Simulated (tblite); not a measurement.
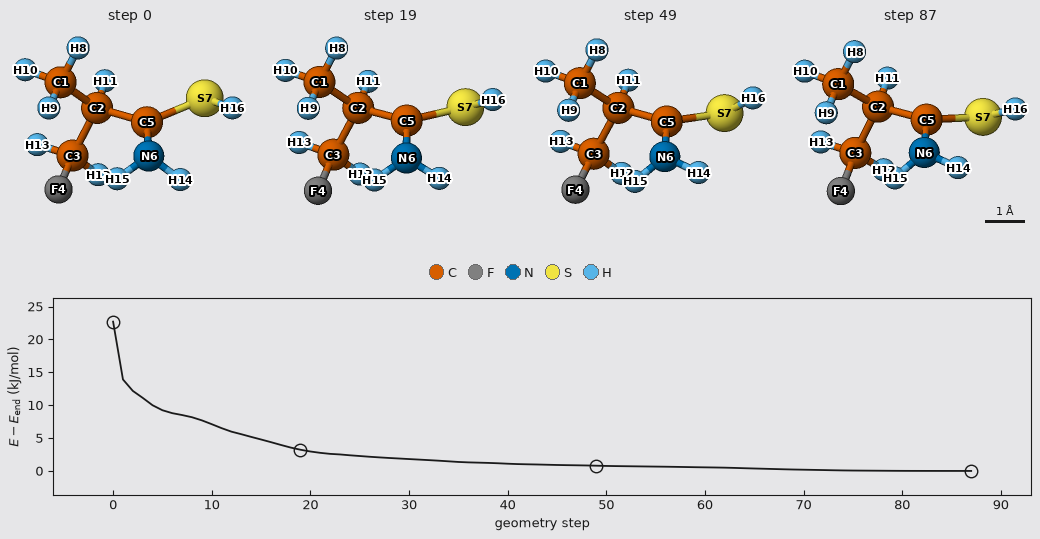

Frames of a relaxation of C4H9FNS (multiplicity 2), marked on the history of the run. The picture is a ball-and-stick view, seen at a tilt.

Method: GFN2-xTB geometry optimisation, gas phase (tblite). 

### Describe the path.

The largest move after the best rigid fit is that of S7, 0.56 Å. Largest moves by element: S 0.56 Å, H 0.48 Å, N 0.15 Å, F 0.14 Å, C 0.13 Å. Some distances before and after: C5–N6 1.454 → 1.377 Å, C5–S7 1.731 → 1.768 Å, C3–F4 1.347 → 1.377 Å, C2–C5 1.520 → 1.497 Å. Among the angles between lasting bonds that change: H14–N6–H15 107.6° → 113.5°, C5–N6–H15 111.6° → 117.3°, C2–C5–S7 120.1° → 115.3°. Among other motions, groups turn about C5–S7 by about 20°. Over 87 geometry steps the energy falls by 22.7 kJ/mol. Cost: 0.38 s on 1 thread of Intel(R) Xeon(R) 6975P-C (shared host). From step 0 to 19: S7 moves most (0.26 Å), energy −19.5 kJ/mol. From step 19 to 49: H14 moves most (0.27 Å), energy −2.43 kJ/mol. From step 49 to 87: H16 moves most (0.31 Å), energy −0.80 kJ/mol.

```json
{"step": "0", "E − E(0), kJ/mol": "0.00"}
{"step": "1", "E − E(0), kJ/mol": "-8.79"}
{"step": "2", "E − E(0), kJ/mol": "-10.53"}
{"step": "3", "E − E(0), kJ/mol": "-11.59"}
{"step": "4", "E − E(0), kJ/mol": "-12.71"}
{"step": "5", "E − E(0), kJ/mol": "-13.47"}
{"step": "6", "E − E(0), kJ/mol": "-13.92"}
{"step": "7", "E − E(0), kJ/mol": "-14.20"}
{"step": "8", "E − E(0), kJ/mol": "-14.54"}
{"step": "9", "E − E(0), kJ/mol": "-15.01"}
{"step": "10", "E − E(0), kJ/mol": "-15.59"}
{"step": "14", "E − E(0), kJ/mol": "-17.53"}
{"step": "18", "E − E(0), kJ/mol": "-19.15"}
{"step": "22", "E − E(0), kJ/mol": "-20.11"}
{"step": "26", "E − E(0), kJ/mol": "-20.55"}
{"step": "30", "E − E(0), kJ/mol": "-20.90"}
{"step": "34", "E − E(0), kJ/mol": "-21.24"}
{"step": "38", "E − E(0), kJ/mol": "-21.48"}
{"step": "42", "E − E(0), kJ/mol": "-21.69"}
{"step": "46", "E − E(0), kJ/mol": "-21.82"}
{"step": "51", "E − E(0), kJ/mol": "-21.97"}
{"step": "55", "E − E(0), kJ/mol": "-22.04"}
{"step": "59", "E − E(0), kJ/mol": "-22.14"}
{"step": "63", "E − E(0), kJ/mol": "-22.24"}
{"step": "67", "E − E(0), kJ/mol": "-22.41"}
{"step": "71", "E − E(0), kJ/mol": "-22.54"}
{"step": "75", "E − E(0), kJ/mol": "-22.64"}
{"step": "79", "E − E(0), kJ/mol": "-22.68"}
{"step": "83", "E − E(0), kJ/mol": "-22.70"}
{"step": "87", "E − E(0), kJ/mol": "-22.70"}
```
